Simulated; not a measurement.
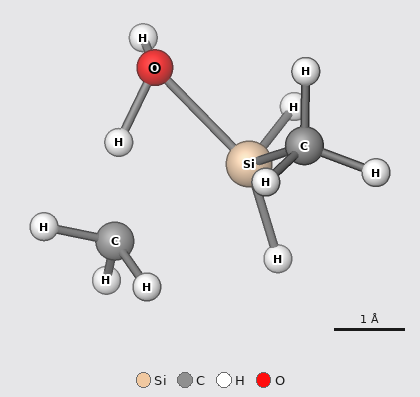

**Figure 1.** The starting structure (ball-and-stick view, seen at a tilt). Bond lengths as drawn: C–H 1.09 to 1.11 Å, C–Si 1.87 Å, H–O 0.97 to 1.19 Å, H–Si 1.51 Å and O–Si 1.94 Å.

**Molecular dynamics of C2H10OSi (part 1 of 3)**

C2H10OSi, computed with RKS r2SCAN-D4/6-31G*.

It belongs to a series of runs on one base structure; here: dynamics from the highest image of the converged band.

## Input
```yaml
crystal:
  periodic: [false, false, false]
  atoms:
    - { symbol: Si, position_ang: [-0.769617, 0.195262, 0.10053] }
    - { symbol: C, position_ang: [0.667876, -1.513992, 0.309063] }
    - { symbol: H, position_ang: [-1.625324, -0.913034, -0.452589] }
    - { symbol: H, position_ang: [-1.824778, 0.873219, 0.936782] }
    - { symbol: C, position_ang: [-0.197386, 1.252692, -1.336215] }
    - { symbol: H, position_ang: [0.792954, -0.317566, 1.065338] }
    - { symbol: O, position_ang: [0.549974, 0.804767, 1.383204] }
    - { symbol: H, position_ang: [0.046504, -2.309187, 0.732714] }
    - { symbol: H, position_ang: [0.717168, -1.650133, -0.776905] }
    - { symbol: H, position_ang: [1.70087, -1.682757, 0.666522] }
    - { symbol: H, position_ang: [-1.008556, 1.387949, -2.061669] }
    - { symbol: H, position_ang: [0.644775, 0.789114, -1.864402] }
    - { symbol: H, position_ang: [0.130108, 2.236101, -0.983103] }
    - { symbol: H, position_ang: [0.17523, 0.847667, 2.280727] }
basis:
  gaussian: { orbitals: "6-31G*" }
hamiltonian:
  xc: r2scan
  dispersion: d4
md:
  timestep: 0.5
  n_steps: 200
  ensemble: nve
  temperature: 100.0
  initial_velocities: maxwell_boltzmann
  seed: 7287
```

Launch command:
```bash
dft run input.yaml --threads 2 --pin off --max-ram 3072MiB --backend cpu --events-out ev --progress --plain --runs-dir out
```

## What the program printed
```
Engine: dft, x86_64-unknown-linux-gnu
Functional definition: r2SCAN
  parameter k0 = 0.174
  parameter k1 = 0.065
  parameter a1 = 4.9479
  exchange = r2scan_x(k0 = k0, k1 = k1, a1 = a1)
  correlation = r2scan_c
1131 factors; their error is unknown
mean field evaluation 1: about -12145.9042 eV, gradient 7.0e1 eV
mean field evaluation 2: about -12135.5025 eV, gradient 9.6e1 eV
mean field evaluation 4: about -12156.0882 eV, gradient 5.3e0 eV
mean field evaluation 8: about -12156.1544 eV, gradient 1.2e-1 eV
mean field evaluation 16: about -12156.0775 eV, gradient 1.0e-4 eV
mean field -12156.07745563 eV, -446.7276068092 hartree, gradient 1.7e-5 eV, S^2 0.000000; 0 other end points of the search recorded, 0 dependent functions left out
the calculation of the forces begins
reference -12156.07746409 eV, -446.7276071200 hartree; 22, 22 occupied and 62, 62 virtual orbitals, 1131 factors
md step     0: t =     0.00 fs  T =   100.0 K  F+E_penalty+E_count = -12156.14172370 eV  E_kin = 0.155112 eV  conserved = -12155.98661170 eV  (28 SCF iters)
these checks for a lower state are left out or cut short: starts, cluster_reference, orbital_swaps, neighbouring_geometries, increment
1131 factors; their error is unknown
mean field -12156.07498783 eV, -446.7275161192 hartree, gradient 1.1e-5 eV, S^2 0.000000; 0 other end points of the search recorded, 0 dependent functions left out
the calculation of the forces begins
reference -12156.07499628 eV, -446.7275164299 hartree; 22, 22 occupied and 62, 62 virtual orbitals, 1131 factors
md step     1: t =     0.50 fs  T =    98.4 K  F+E_penalty+E_count = -12156.13925623 eV  E_kin = 0.152681 eV  conserved = -12155.98657528 eV  (30 SCF iters)
[... from here on the SCF iterations and repeated set-up lines of each step are left out, up to the last step ...]
md step     2: t =     1.00 fs  T =    94.4 K  F+E_penalty+E_count = -12156.13288378 eV  E_kin = 0.146407 eV  conserved = -12155.98647648 eV  (30 SCF iters)
md step     3: t =     1.50 fs  T =    88.8 K  F+E_penalty+E_count = -12156.12415417 eV  E_kin = 0.137808 eV  conserved = -12155.98634665 eV  (30 SCF iters)
md step     4: t =     2.00 fs  T =    83.1 K  F+E_penalty+E_count = -12156.11509736 eV  E_kin = 0.128869 eV  conserved = -12155.98622835 eV  (30 SCF iters)
md step     5: t =     2.50 fs  T =    78.3 K  F+E_penalty+E_count = -12156.10756449 eV  E_kin = 0.121405 eV  conserved = -12155.98615932 eV  (30 SCF iters)
md step     6: t =     3.00 fs  T =    75.1 K  F+E_penalty+E_count = -12156.10264021 eV  E_kin = 0.116482 eV  conserved = -12155.98615845 eV  (30 SCF iters)
md step     7: t =     3.50 fs  T =    73.6 K  F+E_penalty+E_count = -12156.10034954 eV  E_kin = 0.114131 eV  conserved = -12155.98621862 eV  (31 SCF iters)
md step     8: t =     4.00 fs  T =    73.1 K  F+E_penalty+E_count = -12156.09976525 eV  E_kin = 0.113454 eV  conserved = -12155.98631087 eV  (30 SCF iters)
md step     9: t =     4.50 fs  T =    72.9 K  F+E_penalty+E_count = -12156.09945402 eV  E_kin = 0.113057 eV  conserved = -12155.98639721 eV  (30 SCF iters)
md step    10: t =     5.00 fs  T =    72.0 K  F+E_penalty+E_count = -12156.09806747 eV  E_kin = 0.111622 eV  conserved = -12155.98644523 eV  (30 SCF iters)
md step    11: t =     5.50 fs  T =    69.9 K  F+E_penalty+E_count = -12156.09485014 eV  E_kin = 0.108411 eV  conserved = -12155.98643887 eV  (30 SCF iters)
md step    12: t =     6.00 fs  T =    66.7 K  F+E_penalty+E_count = -12156.08989520 eV  E_kin = 0.103513 eV  conserved = -12155.98638191 eV  (30 SCF iters)
md step    13: t =     6.50 fs  T =    63.0 K  F+E_penalty+E_count = -12156.08409210 eV  E_kin = 0.097798 eV  conserved = -12155.98629409 eV  (31 SCF iters)
md step    14: t =     7.00 fs  T =    59.7 K  F+E_penalty+E_count = -12156.07882095 eV  E_kin = 0.092618 eV  conserved = -12155.98620296 eV  (30 SCF iters)
md step    15: t =     7.50 fs  T =    57.6 K  F+E_penalty+E_count = -12156.07551725 eV  E_kin = 0.089382 eV  conserved = -12155.98613555 eV  (30 SCF iters)
md step    16: t =     8.00 fs  T =    57.5 K  F+E_penalty+E_count = -12156.07524620 eV  E_kin = 0.089136 eV  conserved = -12155.98611063 eV  (30 SCF iters)
md step    17: t =     8.50 fs  T =    59.5 K  F+E_penalty+E_count = -12156.07840548 eV  E_kin = 0.092271 eV  conserved = -12155.98613423 eV  (30 SCF iters)
md step    18: t =     9.00 fs  T =    63.5 K  F+E_penalty+E_count = -12156.08462935 eV  E_kin = 0.098431 eV  conserved = -12155.98619867 eV  (28 SCF iters)
md step    19: t =     9.50 fs  T =    68.7 K  F+E_penalty+E_count = -12156.09291272 eV  E_kin = 0.106628 eV  conserved = -12155.98628432 eV  (30 SCF iters)
md step    20: t =    10.00 fs  T =    74.5 K  F+E_penalty+E_count = -12156.10192318 eV  E_kin = 0.115558 eV  conserved = -12155.98636487 eV  (30 SCF iters)
md step    21: t =    10.50 fs  T =    79.9 K  F+E_penalty+E_count = -12156.11041828 eV  E_kin = 0.124004 eV  conserved = -12155.98641423 eV  (29 SCF iters)
md step    22: t =    11.00 fs  T =    84.6 K  F+E_penalty+E_count = -12156.11765337 eV  E_kin = 0.131238 eV  conserved = -12155.98641552 eV  (29 SCF iters)
md step    23: t =    11.50 fs  T =    88.5 K  F+E_penalty+E_count = -12156.12364930 eV  E_kin = 0.137283 eV  conserved = -12155.98636667 eV  (29 SCF iters)
md step    24: t =    12.00 fs  T =    92.2 K  F+E_penalty+E_count = -12156.12922189 eV  E_kin = 0.142938 eV  conserved = -12155.98628383 eV  (30 SCF iters)
md step    25: t =    12.50 fs  T =    96.4 K  F+E_penalty+E_count = -12156.13573375 eV  E_kin = 0.149537 eV  conserved = -12155.98619721 eV  (29 SCF iters)
md step    26: t =    13.00 fs  T =   102.2 K  F+E_penalty+E_count = -12156.14462984 eV  E_kin = 0.158488 eV  conserved = -12155.98614137 eV  (29 SCF iters)
md step    27: t =    13.50 fs  T =   110.1 K  F+E_penalty+E_count = -12156.15690900 eV  E_kin = 0.170767 eV  conserved = -12155.98614188 eV  (29 SCF iters)
md step    28: t =    14.00 fs  T =   120.3 K  F+E_penalty+E_count = -12156.17273071 eV  E_kin = 0.186525 eV  conserved = -12155.98620552 eV  (30 SCF iters)
md step    29: t =    14.50 fs  T =   132.2 K  F+E_penalty+E_count = -12156.19131605 eV  E_kin = 0.205000 eV  conserved = -12155.98631616 eV  (29 SCF iters)
md step    30: t =    15.00 fs  T =   144.9 K  F+E_penalty+E_count = -12156.21119950 eV  E_kin = 0.224761 eV  conserved = -12155.98643869 eV  (29 SCF iters)
md step    31: t =    15.50 fs  T =   157.5 K  F+E_penalty+E_count = -12156.23076705 eV  E_kin = 0.244238 eV  conserved = -12155.98652885 eV  (29 SCF iters)
md step    32: t =    16.00 fs  T =   169.2 K  F+E_penalty+E_count = -12156.24892743 eV  E_kin = 0.262381 eV  conserved = -12155.98654645 eV  (29 SCF iters)
md step    33: t =    16.50 fs  T =   180.0 K  F+E_penalty+E_count = -12156.26570775 eV  E_kin = 0.279237 eV  conserved = -12155.98647112 eV  (29 SCF iters)
md step    34: t =    17.00 fs  T =   191.0 K  F+E_penalty+E_count = -12156.28253838 eV  E_kin = 0.296224 eV  conserved = -12155.98631457 eV  (29 SCF iters)
md step    35: t =    17.50 fs  T =   203.7 K  F+E_penalty+E_count = -12156.30203778 eV  E_kin = 0.315912 eV  conserved = -12155.98612551 eV  (29 SCF iters)
md step    36: t =    18.00 fs  T =   220.0 K  F+E_penalty+E_count = -12156.32724834 eV  E_kin = 0.341273 eV  conserved = -12155.98597574 eV  (29 SCF iters)
md step    37: t =    18.50 fs  T =   241.5 K  F+E_penalty+E_count = -12156.36054189 eV  E_kin = 0.374612 eV  conserved = -12155.98592950 eV  (29 SCF iters)
md step    38: t =    19.00 fs  T =   268.6 K  F+E_penalty+E_count = -12156.40265531 eV  E_kin = 0.416644 eV  conserved = -12155.98601173 eV  (27 SCF iters)
md step    39: t =    19.50 fs  T =   300.5 K  F+E_penalty+E_count = -12156.45232351 eV  E_kin = 0.466128 eV  conserved = -12155.98619512 eV  (29 SCF iters)
md step    40: t =    20.00 fs  T =   335.4 K  F+E_penalty+E_count = -12156.50668940 eV  E_kin = 0.520272 eV  conserved = -12155.98641725 eV  (29 SCF iters)
md step    41: t =    20.50 fs  T =   371.1 K  F+E_penalty+E_count = -12156.56226454 eV  E_kin = 0.575655 eV  conserved = -12155.98660923 eV  (30 SCF iters)
md step    42: t =    21.00 fs  T =   405.7 K  F+E_penalty+E_count = -12156.61600658 eV  E_kin = 0.629287 eV  conserved = -12155.98671933 eV  (31 SCF iters)
md step    43: t =    21.50 fs  T =   438.0 K  F+E_penalty+E_count = -12156.66613968 eV  E_kin = 0.679415 eV  conserved = -12155.98672493 eV  (29 SCF iters)
md step    44: t =    22.00 fs  T =   468.0 K  F+E_penalty+E_count = -12156.71253576 eV  E_kin = 0.725904 eV  conserved = -12155.98663154 eV  (29 SCF iters)
md step    45: t =    22.50 fs  T =   496.5 K  F+E_penalty+E_count = -12156.75664885 eV  E_kin = 0.770182 eV  conserved = -12155.98646712 eV  (29 SCF iters)
md step    46: t =    23.00 fs  T =   525.3 K  F+E_penalty+E_count = -12156.80107474 eV  E_kin = 0.814798 eV  conserved = -12155.98627678 eV  (29 SCF iters)
md step    47: t =    23.50 fs  T =   556.2 K  F+E_penalty+E_count = -12156.84883562 eV  E_kin = 0.862722 eV  conserved = -12155.98611367 eV  (29 SCF iters)
md step    48: t =    24.00 fs  T =   590.9 K  F+E_penalty+E_count = -12156.90253538 eV  E_kin = 0.916507 eV  conserved = -12155.98602825 eV  (29 SCF iters)
md step    49: t =    24.50 fs  T =   630.2 K  F+E_penalty+E_count = -12156.96357192 eV  E_kin = 0.977518 eV  conserved = -12155.98605376 eV  (29 SCF iters)
md step    50: t =    25.00 fs  T =   674.0 K  F+E_penalty+E_count = -12157.03162329 eV  E_kin = 1.045428 eV  conserved = -12155.98619518 eV  (29 SCF iters)
md step    51: t =    25.50 fs  T =   720.9 K  F+E_penalty+E_count = -12157.10458538 eV  E_kin = 1.118163 eV  conserved = -12155.98642278 eV  (29 SCF iters)
md step    52: t =    26.00 fs  T =   768.7 K  F+E_penalty+E_count = -12157.17905508 eV  E_kin = 1.192381 eV  conserved = -12155.98667456 eV  (28 SCF iters, 3 dispersion substeps)
md step    53: t =    26.50 fs  T =   815.2 K  F+E_penalty+E_count = -12157.25130715 eV  E_kin = 1.264436 eV  conserved = -12155.98687152 eV  (28 SCF iters, 3 dispersion substeps)
md step    54: t =    27.00 fs  T =   858.5 K  F+E_penalty+E_count = -12157.31852857 eV  E_kin = 1.331590 eV  conserved = -12155.98693906 eV  (28 SCF iters, 3 dispersion substeps)
md step    55: t =    27.50 fs  T =   898.1 K  F+E_penalty+E_count = -12157.37996563 eV  E_kin = 1.393134 eV  conserved = -12155.98683153 eV  (28 SCF iters, 3 dispersion substeps)
md step    56: t =    28.00 fs  T =   935.4 K  F+E_penalty+E_count = -12157.43753441 eV  E_kin = 1.450957 eV  conserved = -12155.98657787 eV  (28 SCF iters, 3 dispersion substeps)
md step    57: t =    28.50 fs  T =   972.9 K  F+E_penalty+E_count = -12157.49530375 eV  E_kin = 1.509011 eV  conserved = -12155.98629262 eV  (28 SCF iters, 3 dispersion substeps)
md step    58: t =    29.00 fs  T =  1013.2 K  F+E_penalty+E_count = -12157.55774431 eV  E_kin = 1.571623 eV  conserved = -12155.98612174 eV  (28 SCF iters, 3 dispersion substeps)
md step    59: t =    29.50 fs  T =  1058.2 K  F+E_penalty+E_count = -12157.62752223 eV  E_kin = 1.641360 eV  conserved = -12155.98616197 eV  (28 SCF iters, 3 dispersion substeps)
md step    60: t =    30.00 fs  T =  1107.4 K  F+E_penalty+E_count = -12157.70404119 eV  E_kin = 1.717636 eV  conserved = -12155.98640517 eV  (29 SCF iters, 3 dispersion substeps)
md step    61: t =    30.50 fs  T =  1158.4 K  F+E_penalty+E_count = -12157.78357439 eV  E_kin = 1.796828 eV  conserved = -12155.98674603 eV  (29 SCF iters, 3 dispersion substeps)
md step    62: t =    31.00 fs  T =  1208.0 K  F+E_penalty+E_count = -12157.86086347 eV  E_kin = 1.873815 eV  conserved = -12155.98704858 eV  (29 SCF iters, 3 dispersion substeps)
md step    63: t =    31.50 fs  T =  1253.3 K  F+E_penalty+E_count = -12157.93118743 eV  E_kin = 1.943967 eV  conserved = -12155.98722069 eV  (28 SCF iters, 3 dispersion substeps)
md step    64: t =    32.00 fs  T =  1292.3 K  F+E_penalty+E_count = -12157.99180947 eV  E_kin = 2.004566 eV  conserved = -12155.98724323 eV  (28 SCF iters, 3 dispersion substeps)
md step    65: t =    32.50 fs  T =  1325.0 K  F+E_penalty+E_count = -12158.04235801 eV  E_kin = 2.055213 eV  conserved = -12155.98714547 eV  (28 SCF iters, 3 dispersion substeps)
md step    66: t =    33.00 fs  T =  1352.2 K  F+E_penalty+E_count = -12158.08440230 eV  E_kin = 2.097422 eV  conserved = -12155.98698069 eV  (28 SCF iters, 3 dispersion substeps)
md step    67: t =    33.50 fs  T =  1375.7 K  F+E_penalty+E_count = -12158.12062467 eV  E_kin = 2.133820 eV  conserved = -12155.98680503 eV  (28 SCF iters, 3 dispersion substeps)
md step    68: t =    34.00 fs  T =  1397.2 K  F+E_penalty+E_count = -12158.15392380 eV  E_kin = 2.167260 eV  conserved = -12155.98666395 eV  (28 SCF iters, 3 dispersion substeps)
md step    69: t =    34.50 fs  T =  1418.4 K  F+E_penalty+E_count = -12158.18666449 eV  E_kin = 2.200076 eV  conserved = -12155.98658808 eV  (28 SCF iters, 3 dispersion substeps)
md step    70: t =    35.00 fs  T =  1440.0 K  F+E_penalty+E_count = -12158.22016558 eV  E_kin = 2.233573 eV  conserved = -12155.98659231 eV  (28 SCF iters, 3 dispersion substeps)
md step    71: t =    35.50 fs  T =  1462.0 K  F+E_penalty+E_count = -12158.25443834 eV  E_kin = 2.267758 eV  conserved = -12155.98668074 eV  (28 SCF iters, 3 dispersion substeps)
md step    72: t =    36.00 fs  T =  1483.7 K  F+E_penalty+E_count = -12158.28817855 eV  E_kin = 2.301354 eV  conserved = -12155.98682493 eV  (28 SCF iters, 3 dispersion substeps)
md step    73: t =    36.50 fs  T =  1503.6 K  F+E_penalty+E_count = -12158.31920263 eV  E_kin = 2.332230 eV  conserved = -12155.98697256 eV  (28 SCF iters, 3 dispersion substeps)
md step    74: t =    37.00 fs  T =  1520.3 K  F+E_penalty+E_count = -12158.34524765 eV  E_kin = 2.358179 eV  conserved = -12155.98706820 eV  (28 SCF iters, 3 dispersion substeps)
md step    75: t =    37.50 fs  T =  1533.0 K  F+E_penalty+E_count = -12158.36488554 eV  E_kin = 2.377832 eV  conserved = -12155.98705397 eV  (28 SCF iters, 3 dispersion substeps)
md step    76: t =    38.00 fs  T =  1541.8 K  F+E_penalty+E_count = -12158.37838161 eV  E_kin = 2.391473 eV  conserved = -12155.98690876 eV  (28 SCF iters, 3 dispersion substeps)
md step    77: t =    38.50 fs  T =  1548.1 K  F+E_penalty+E_count = -12158.38802417 eV  E_kin = 2.401364 eV  conserved = -12155.98666014 eV  (27 SCF iters, 3 dispersion substeps)
md step    78: t =    39.00 fs  T =  1554.5 K  F+E_penalty+E_count = -12158.39762836 eV  E_kin = 2.411232 eV  conserved = -12155.98639651 eV  (28 SCF iters, 3 dispersion substeps)
md step    79: t =    39.50 fs  T =  1563.4 K  F+E_penalty+E_count = -12158.41120506 eV  E_kin = 2.424984 eV  conserved = -12155.98622111 eV  (28 SCF iters, 3 dispersion substeps)
md step    80: t =    40.00 fs  T =  1576.4 K  F+E_penalty+E_count = -12158.43138135 eV  E_kin = 2.445179 eV  conserved = -12155.98620246 eV  (28 SCF iters, 3 dispersion substeps)
md step    81: t =    40.50 fs  T =  1593.8 K  F+E_penalty+E_count = -12158.45842920 eV  E_kin = 2.472110 eV  conserved = -12155.98631945 eV  (28 SCF iters, 3 dispersion substeps)
md step    82: t =    41.00 fs  T =  1614.3 K  F+E_penalty+E_count = -12158.49050493 eV  E_kin = 2.504004 eV  conserved = -12155.98650100 eV  (28 SCF iters, 3 dispersion substeps)
md step    83: t =    41.50 fs  T =  1636.3 K  F+E_penalty+E_count = -12158.52473031 eV  E_kin = 2.538062 eV  conserved = -12155.98666795 eV  (28 SCF iters, 3 dispersion substeps)
md step    84: t =    42.00 fs  T =  1657.9 K  F+E_penalty+E_count = -12158.55837759 eV  E_kin = 2.571596 eV  conserved = -12155.98678118 eV  (28 SCF iters, 3 dispersion substeps)
md step    85: t =    42.50 fs  T =  1678.0 K  F+E_penalty+E_count = -12158.58955136 eV  E_kin = 2.602721 eV  conserved = -12155.98683053 eV  (28 SCF iters, 3 dispersion substeps)
md step    86: t =    43.00 fs  T =  1695.9 K  F+E_penalty+E_count = -12158.61735118 eV  E_kin = 2.630518 eV  conserved = -12155.98683324 eV  (28 SCF iters, 3 dispersion substeps)
md step    87: t =    43.50 fs  T =  1711.6 K  F+E_penalty+E_count = -12158.64166857 eV  E_kin = 2.654864 eV  conserved = -12155.98680447 eV  (28 SCF iters, 3 dispersion substeps)
md step    88: t =    44.00 fs  T =  1725.3 K  F+E_penalty+E_count = -12158.66294542 eV  E_kin = 2.676195 eV  conserved = -12155.98675080 eV  (27 SCF iters, 3 dispersion substeps)
md step    89: t =    44.50 fs  T =  1737.7 K  F+E_penalty+E_count = -12158.68201041 eV  E_kin = 2.695320 eV  conserved = -12155.98669022 eV  (28 SCF iters, 3 dispersion substeps)
md step    90: t =    45.00 fs  T =  1749.2 K  F+E_penalty+E_count = -12158.69980849 eV  E_kin = 2.713166 eV  conserved = -12155.98664248 eV  (28 SCF iters, 3 dispersion substeps)
md step    91: t =    45.50 fs  T =  1760.3 K  F+E_penalty+E_count = -12158.71708698 eV  E_kin = 2.730463 eV  conserved = -12155.98662402 eV  (28 SCF iters, 3 dispersion substeps)
md step    92: t =    46.00 fs  T =  1771.3 K  F+E_penalty+E_count = -12158.73408422 eV  E_kin = 2.747431 eV  conserved = -12155.98665312 eV  (28 SCF iters, 3 dispersion substeps)
md step    93: t =    46.50 fs  T =  1781.7 K  F+E_penalty+E_count = -12158.75028160 eV  E_kin = 2.763554 eV  conserved = -12155.98672748 eV  (28 SCF iters, 3 dispersion substeps)
md step    94: t =    47.00 fs  T =  1790.7 K  F+E_penalty+E_count = -12158.76439860 eV  E_kin = 2.777557 eV  conserved = -12155.98684191 eV  (28 SCF iters, 3 dispersion substeps)
md step    95: t =    47.50 fs  T =  1797.2 K  F+E_penalty+E_count = -12158.77461755 eV  E_kin = 2.787675 eV  conserved = -12155.98694302 eV  (28 SCF iters, 3 dispersion substeps)
md step    96: t =    48.00 fs  T =  1800.2 K  F+E_penalty+E_count = -12158.77933607 eV  E_kin = 2.792361 eV  conserved = -12155.98697481 eV  (28 SCF iters, 3 dispersion substeps)
md step    97: t =    48.50 fs  T =  1799.4 K  F+E_penalty+E_count = -12158.77800726 eV  E_kin = 2.791103 eV  conserved = -12155.98690473 eV  (26 SCF iters, 3 dispersion substeps)
md step    98: t =    49.00 fs  T =  1795.4 K  F+E_penalty+E_count = -12158.77164544 eV  E_kin = 2.784900 eV  conserved = -12155.98674521 eV  (28 SCF iters, 3 dispersion substeps)
md step    99: t =    49.50 fs  T =  1789.7 K  F+E_penalty+E_count = -12158.76264878 eV  E_kin = 2.776101 eV  conserved = -12155.98654732 eV  (28 SCF iters, 3 dispersion substeps)
md step   100: t =    50.00 fs  T =  1784.2 K  F+E_penalty+E_count = -12158.75396213 eV  E_kin = 2.767572 eV  conserved = -12155.98639000 eV  (28 SCF iters, 3 dispersion substeps)
md step   101: t =    50.50 fs  T =  1780.4 K  F+E_penalty+E_count = -12158.74788141 eV  E_kin = 2.761542 eV  conserved = -12155.98633932 eV  (28 SCF iters, 3 dispersion substeps)
md step   102: t =    51.00 fs  T =  1778.5 K  F+E_penalty+E_count = -12158.74512828 eV  E_kin = 2.758735 eV  conserved = -12155.98639356 eV  (28 SCF iters, 3 dispersion substeps)
md step   103: t =    51.50 fs  T =  1778.3 K  F+E_penalty+E_count = -12158.74482246 eV  E_kin = 2.758317 eV  conserved = -12155.98650559 eV  (28 SCF iters, 3 dispersion substeps)
md step   104: t =    52.00 fs  T =  1778.5 K  F+E_penalty+E_count = -12158.74519901 eV  E_kin = 2.758590 eV  conserved = -12155.98660948 eV  (28 SCF iters, 3 dispersion substeps)
md step   105: t =    52.50 fs  T =  1778.0 K  F+E_penalty+E_count = -12158.74458822 eV  E_kin = 2.757922 eV  conserved = -12155.98666630 eV  (28 SCF iters, 3 dispersion substeps)
```

Time and hardware: the r2SCAN-D4/6-31G* dynamics run behind this (14 atoms in its input) took 8.2 min of wall time on 2 threads of Intel Xeon Platinum 8259CL (Skylake/Cascade Lake), with a peak memory of 0.18 GiB. The host was shared, and the program was a development build.
